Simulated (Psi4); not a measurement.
**Single-point calculation, with input and output: C3H6S (charge +1)**

- system: C3H6S, charge +1, multiplicity 2
- method: B2PLYP/6-31G*, UKS (Psi4 1.11)

The geometry is that of the parent species in another charge or spin state. The geometry comes from this level: PBE0-D4/def2-TZVP.

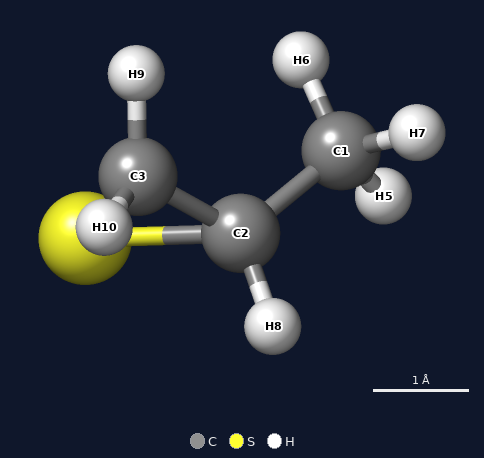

Fig. 1: The structure as given in the input (ball-and-stick view, seen at a tilt; atoms are numbered from 1 in the order of the input).

**The input (calc.py)**
```python
import psi4

psi4.set_memory('2200 MB')
psi4.set_num_threads(1)
psi4.set_output_file('output.dat', False)

m = psi4.geometry("""
1 2
C     -1.45860401     1.84337114     0.29704605
C      0.16007870    -0.07636383    -1.01616243
C      1.71556896    -1.85998184     0.46657338
S     -0.91749983    -3.32448179    -1.12920585
H     -3.03435214     2.43168068    -0.89695851
H     -2.23182324     1.06633466     2.04449469
H     -0.34292860     3.52401797     0.75757231
H      0.97902931     0.54221912    -2.79462148
H      1.56042245    -1.77452842     2.50976416
H      3.57010839    -2.37228659    -0.23852123
units bohr
symmetry c1
""")

psi4.set_options({
    'basis': '6-31G*',
    'reference': 'uks',
    'puream': True,
    'e_convergence': 1e-09,
    'd_convergence': 1e-08,
    'scf_type': 'pk',
    'dft_radial_points': 99,
    'dft_spherical_points': 590,
    'num_frozen_docc': 8,
    'maxiter': 100,
})

E, wfn = psi4.energy("b2plyp", return_wfn=True)
print('E =', round(E, 9))
```

Hardware: 1 thread of AMD EPYC (Zen 5), 32 GiB of memory available, shared host.

Run as:
```bash
python calc.py
```

**Output**
```
Psi4 1.11 release

   => Loading Basis Set <=

    Name: 6-31G*
    Role: ORBITAL
    Keyword: BASIS

         ---------------------------------------------------------
                                   SCF
                              UKS Reference
                        1 Threads,   2098 MiB Core
         ---------------------------------------------------------

  ==> Geometry <==

    Molecular point group: c1
    Full point group: C1

    Geometry (in Bohr), charge = 1, multiplicity = 2:

       Center              X                  Y                   Z               Mass
    ------------   -----------------  -----------------  -----------------  -----------------
         C           -1.136720886293     3.247903135544     0.806928821861    12.000000000000
         C            0.481961823707     1.328168165544    -0.506279658139    12.000000000000
         C            2.037452083707    -0.455449844456     0.976456151861    12.000000000000
         S           -0.595616706293    -1.919949794456    -0.619323078139    31.972071174400
         H           -2.712469016293     3.836212675544    -0.387075738139     1.007825032230
         H           -1.909940116293     2.470866655544     2.554377461861     1.007825032230
         H           -0.021045476293     4.928549965544     1.267455081861     1.007825032230
         H            1.300912433707     1.946751115544    -2.284738708139     1.007825032230
         H            1.882305573707    -0.369996424456     3.019646931861     1.007825032230
         H            3.891991513707    -0.967754594456     0.271361541861     1.007825032230

  Running in c1 symmetry.

  Rotational constants: A =      0.39492  B =      0.16339  C =      0.13285 [cm^-1]
  Rotational constants: A =  11839.31049  B =   4898.32854  C =   3982.61359 [MHz]
  Nuclear repulsion =  161.000948948537257

  Charge       = 1
  Multiplicity = 2
  Electrons    = 39
  Nalpha       = 20
  Nbeta        = 19

  ==> Algorithm <==

  SCF Algorithm Type is PK.
  DIIS enabled.
  MOM disabled.
  Fractional occupation disabled.
  Guess Type is SAD.
  Energy threshold   = 1.00e-09
  Density threshold  = 1.00e-08
  Integral threshold = 1.00e-12

  ==> Primary Basis <==

  Basis Set: 6-31G*
    Blend: 6-31G*
    Number of shells: 38
    Number of basis functions: 72
    Number of Cartesian functions: 76
    Spherical Harmonics?: true
    Max angular momentum: 2

  ==> DFT Potential <==

   => LibXC <=

    Version 7.1.2

   => Composite Functional: B2PLYP <=

    B2PLYP Double Hybrid Exchange-Correlation Functional

    Deriv               =              1
    GGA                 =           TRUE
    Meta                =          FALSE

    Exchange Hybrid     =           TRUE
    MP2 Hybrid          =           TRUE

   => Exchange Functionals <=

    0.4700     XC_GGA_X_B88

   => Exact (HF) Exchange <=

    0.5300               HF

   => Correlation Functionals <=

    0.7300     XC_GGA_C_LYP

   => MP2 Correlation <=

    0.2700       MP2

   => LibXC Density Thresholds  <==

    XC_GGA_C_LYP:  1.00E-14
    XC_GGA_X_B88:  1.00E-15

   => Molecular Quadrature <=

    Radial Scheme          =       TREUTLER
    Pruning Scheme         =           NONE
    Nuclear Scheme         =       TREUTLER

    Blocking Scheme        =         OCTREE
    BS radius alpha        =              1
    Pruning alpha          =              1
    Radial Points          =             99
    Spherical Points       =            590
    Total Points           =         547358
    Total Blocks           =           3862
    Max Points             =            256
    Max Functions          =             71
    Weights Tolerance      =       1.00E-15

  ==> Integral Setup <==

  Using in-core PK algorithm.
   Calculation information:
      Number of atoms:                  10
      Number of AO shells:              38
      Number of primitives:             96
      Number of atomic orbitals:        76
      Number of basis functions:        72

      Integral cutoff                 1.00e-12
      Number of threads:                 1

  Performing in-core PK
  Using 6909012 doubles for integral storage.
  We computed 265736 shell quartets total.
  Whereas there are 274911 unique shell quartets.

  ==> DiskJK: Disk-Based J/K Matrices <==

    J tasked:                  Yes
    K tasked:                  Yes
    wK tasked:                  No
    Memory [MiB]:              563
    Schwarz Cutoff:          1E-12

  Cached 100.0% of DFT collocation blocks in 0.986 [GiB].

  Minimum eigenvalue in the overlap matrix is 5.8727300698E-03.
  Reciprocal condition number of the overlap matrix is 1.0898976759E-03.
    Using symmetric orthogonalization.

  ==> Pre-Iterations <==

  SCF Guess: Superposition of Atomic Densities via on-the-fly atomic UHF (no occupation information).

   -------------------------
    Irrep   Nso     Nmo
   -------------------------
     A         72      72
   -------------------------
    Total      72      72
   -------------------------

  ==> Iterations <==

                        Total Energy        Delta E     RMS |[F,P]|

   @UKS iter SAD:  -515.26926448735230   -5.15269e+02   0.00000e+00
   @UKS iter   1:  -515.18229627521987    8.69682e-02   6.40444e-03 ADIIS/DIIS
   @UKS iter   2:  -515.19860737357328   -1.63111e-02   6.00469e-03 ADIIS/DIIS
   @UKS iter   3:  -515.30419527182517   -1.05588e-01   6.52490e-04 ADIIS/DIIS
   @UKS iter   4:  -515.30558450672584   -1.38923e-03   3.31622e-04 ADIIS/DIIS
   @UKS iter   5:  -515.30594665200908   -3.62145e-04   5.57979e-05 DIIS
   @UKS iter   6:  -515.30597293762571   -2.62856e-05   1.97134e-05 DIIS
   @UKS iter   7:  -515.30597749982746   -4.56220e-06   8.13040e-06 DIIS
   @UKS iter   8:  -515.30597830436636   -8.04539e-07   4.00926e-06 DIIS
   @UKS iter   9:  -515.30597860734758   -3.02981e-07   1.43838e-06 DIIS
   @UKS iter  10:  -515.30597864449794   -3.71504e-08   6.12771e-07 DIIS
   @UKS iter  11:  -515.30597864786353   -3.36559e-09   2.18963e-07 DIIS
   @UKS iter  12:  -515.30597864820732   -3.43789e-10   9.39194e-08 DIIS
   @UKS iter  13:  -515.30597864829406   -8.67431e-11   4.02194e-08 DIIS
   @UKS iter  14:  -515.30597864831952   -2.54659e-11   2.02194e-08 DIIS
   @UKS iter  15:  -515.30597864832521   -5.68434e-12   9.71083e-09 DIIS
  Energy and wave function converged.

  ==> Post-Iterations <==

   Electrons on quadrature grid:
      Nalpha   =   19.9999983737 ; deviation = -1.626e-06
      Nbeta    =   18.9999983906 ; deviation = -1.609e-06
      Ntotal   =   38.9999967643 ; deviation = -3.236e-06

   @Spin Contamination Metric:   6.793950139E-03
   @S^2 Expected:                7.500000000E-01
   @S^2 Observed:                7.567939501E-01
   @S   Expected:                5.000000000E-01
   @S   Observed:                5.000000000E-01

    Orbital Energies [Eh]
    ---------------------

    Alpha Occupied:

       1A    -90.474502     2A    -10.902445     3A    -10.894324
       4A    -10.810094     5A     -8.682000     6A     -6.536698
       7A     -6.523764     8A     -6.520962     9A     -1.266128
      10A     -1.051963    11A     -0.980692    12A     -0.901613
      13A     -0.805376    14A     -0.751604    15A     -0.691846
      16A     -0.674180    17A     -0.651068    18A     -0.620179
      19A     -0.612570    20A     -0.594669

    Alpha Virtual:

      21A     -0.170880    22A     -0.122805    23A     -0.041508
      24A     -0.020580    25A      0.007412    26A      0.033482
      27A      0.043987    28A      0.060097    29A      0.093485
      30A      0.129976    31A      0.156916    32A      0.190299
      33A      0.211527    34A      0.249850    35A      0.347388
      36A      0.350252    37A      0.399278    38A      0.419721
      39A      0.447479    40A      0.501263    41A      0.561602
      42A      0.564913    43A      0.593964    44A      0.640782
      45A      0.731306    46A      0.742285    47A      0.757098
      48A      0.772660    49A      0.811555    50A      0.818567
      51A      0.835164    52A      0.853399    53A      0.893615
      54A      0.921652    55A      1.002292    56A      1.150871
      57A      1.295738    58A      1.401981    59A      1.609682
      60A      1.631232    61A      1.772057    62A      1.787345
      63A      1.844800    64A      1.955005    65A      2.058660
      66A      2.089222    67A      2.133544    68A      2.255679
      69A      2.311554    70A      2.317127    71A      2.548730
      72A      2.595436

    Beta Occupied:

       1A    -90.466685     2A    -10.902989     3A    -10.894892
       4A    -10.809580     5A     -8.674099     6A     -6.519511
       7A     -6.515876     8A     -6.507656     9A     -1.246861
      10A     -1.041056    11A     -0.949586    12A     -0.893915
      13A     -0.789531    14A     -0.741324    15A     -0.687835
      16A     -0.668438    17A     -0.644557    18A     -0.611383
      19A     -0.590802

    Beta Virtual:

      20A     -0.342532    21A     -0.167956    22A     -0.102118
      23A     -0.037516    24A     -0.018383    25A      0.008711
      26A      0.035554    27A      0.044831    28A      0.061902
      29A      0.095413    30A      0.135919    31A      0.170593
      32A      0.196376    33A      0.252028    34A      0.258956
      35A      0.352918    36A      0.367633    37A      0.419776
      38A      0.431393    39A      0.453392    40A      0.522039
      41A      0.562876    42A      0.592442    43A      0.602979
      44A      0.659217    45A      0.737758    46A      0.747001
      47A      0.769275    48A      0.789280    49A      0.817021
      50A      0.825654    51A      0.852072    52A      0.865539
      53A      0.894389    54A      0.923245    55A      1.019358
      56A      1.151719    57A      1.296334    58A      1.404914
      59A      1.610673    60A      1.630541    61A      1.772864
      62A      1.789601    63A      1.845962    64A      1.955189
      65A      2.060185    66A      2.089429    67A      2.133055
      68A      2.256323    69A      2.311776    70A      2.316846
      71A      2.548532    72A      2.596218

    Final Occupation by Irrep:
              A
    DOCC [    19 ]
    SOCC [     1 ]
    NA   [    20 ]
    NB   [    19 ]

  @UKS Final Energy:  -515.30597864832521

   => Energetics <=

    Nuclear Repulsion Energy =            161.0009489485372569
    One-Electron Energy =               -1016.4891577922613806
    Two-Electron Energy =                 361.1666883029248538
    DFT Exchange-Correlation Energy =     -20.9844581075259597
    Empirical Dispersion Energy =           0.0000000000000000
    VV10 Nonlocal Energy =                  0.0000000000000000
    Total Energy =                       -515.3059786483252083

  UHF NO Occupations:
  HONO-2 :   18  A 1.9991908
  HONO-1 :   19  A 1.9977801
  HONO-0 :   20  A 1.0000000
  LUNO+0 :   21  A 0.0022199
  LUNO+1 :   22  A 0.0008092
  LUNO+2 :   23  A 0.0001713
  LUNO+3 :   24  A 0.0001609

Computation Completed

Properties will be evaluated at   0.000000,   0.000000,   0.000000 [a0]

Properties computed using the SCF density matrix

 Multipole Moments:

 ------------------------------------------------------------------------------------
     Multipole            Electronic (a.u.)      Nuclear  (a.u.)        Total (a.u.)
 ------------------------------------------------------------------------------------

 L = 1.  Multiply by 2.5417464519 to convert [e a0] to [Debye]
 Dipole X            :         -0.7504098            1.1980457            0.4476359
 Dipole Y            :         -5.8347504            5.8491614            0.0144111
 Dipole Z            :         -2.1636391            2.1944892            0.0308501
 Magnitude           :                                                    0.4489291

 ------------------------------------------------------------------------------------

	total time  =         21 seconds =       0.35 minutes

   => Loading Basis Set <=

    Name: (6-31G* AUX)
    Role: RIFIT
    Keyword: DF_BASIS_MP2

	 --------------------------------------------------------
	                          DF-MP2
	      2nd-Order Density-Fitted Moller-Plesset Theory
	              UMP2 Wavefunction,   1 Threads

	 --------------------------------------------------------

	 --------------------------------------------------------
	                 NBF =    72, NAUX =   328
	 --------------------------------------------------------
	   CLASS    FOCC     OCC    AOCC    AVIR     VIR    FVIR
	   ALPHA       8      20      12      52      52       0
	    BETA       8      19      11      53      53       0
	 --------------------------------------------------------

	-----------------------------------------------------------
	 ==================> DF-MP2 Energies <====================
	-----------------------------------------------------------
	 Reference Energy          =    -515.3059786483252083 [Eh]
	 Singles Energy            =      -0.0000000000000000 [Eh]
	 Same-Spin Energy          =      -0.1464671072727885 [Eh]
	 Opposite-Spin Energy      =      -0.4494896006890496 [Eh]
	 Correlation Energy        =      -0.5959567079618381 [Eh]
	 Total Energy              =    -515.9019353562870265 [Eh]
	-----------------------------------------------------------
	 ================> DF-SCS-MP2 Energies <==================
	-----------------------------------------------------------
	 SCS Same-Spin Scale       =       0.3333333333333333 [-]
	 SCS Opposite-Spin Scale   =       1.2000000000000000 [-]
	 SCS Same-Spin Energy      =      -0.0488223690909295 [Eh]
	 SCS Opposite-Spin Energy  =      -0.5393875208268596 [Eh]
	 SCS Correlation Energy    =      -0.5882098899177891 [Eh]
	 SCS Total Energy          =    -515.8941885382430428 [Eh]
	-----------------------------------------------------------

    B2PLYP Energy Summary
    ---------------------
    DFT Reference Energy                  =  -515.3059786483252083
    Scaled MP2 Correlation                =    -0.1609083111496963
    @Final double-hybrid DFT total energy =  -515.4668869594748912

	total time  =          0 seconds =       0.00 minutes
```

**Standard output**
```
E = -515.466886959
```

**Summary**

| quantity | value |
| --- | --- |
| outcome | converged |
| total energy | −515.466887 hartree |
| SCF energy | −515.305979 hartree |
| basis functions | 72 |
| ⟨S²⟩ | 0.757 |
| wall time | 22 s |
| peak memory | 1.3 GiB |
